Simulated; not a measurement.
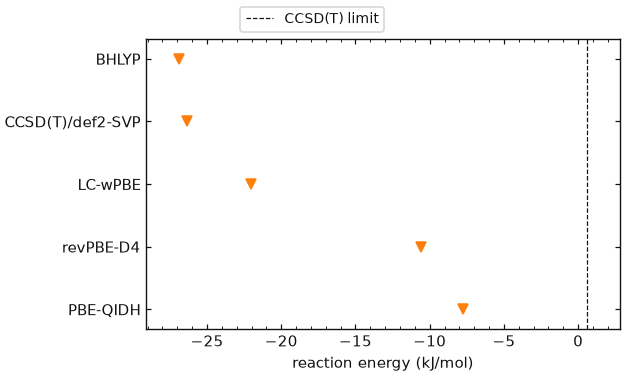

Electronic reaction energy of CBr₃Cl (ClC(Br)(Br)Br) + HF (F) → CBr₃F (FC(Br)(Br)Br) + HCl (Cl) (SMILES in brackets) at several levels (functionals in def2-TZVPP unless a basis is named), isolated molecules at PBE0-D4 triple-zeta geometries, minima by their frequencies, no zero-point or thermal terms. The line is frozen-core CCSD(T) at the basis limit (MP2 extrapolated from triple and quadruple zeta, plus CCSD(T) less MP2 in a smaller set). PBE-QIDH holds a correlation term that converges slowly with the basis, so part of the distance to the limit is basis error. No dispersion term is added to BHLYP, LC-wPBE and PBE-QIDH. The distance of CCSD(T)/def2-SVP to the limit includes basis error. The limit lies 9.6 kJ/mol from CCSD(T)/def2-TZVPP, so the line itself is uncertain by a part of that.

What range do the values span, the line included?

From −26.9 kJ/mol (BHLYP) to 0.6 kJ/mol (CCSD(T) limit).

Give the values.

```csv
level,kJ/mol,less CCSD(T) limit
BHLYP,−26.9,−27.5
CCSD(T)/def2-SVP,−26.3,−26.9
LC-wPBE,−22.0,−22.6
revPBE-D4,−10.6,−11.2
PBE-QIDH,−7.8,−8.4
CCSD(T) limit,0.6,0.0
```

Known limits of this run: no scalar relativity up to krypton; outer-core shells are correlated without core-valence functions, which makes the correlated values less sure.
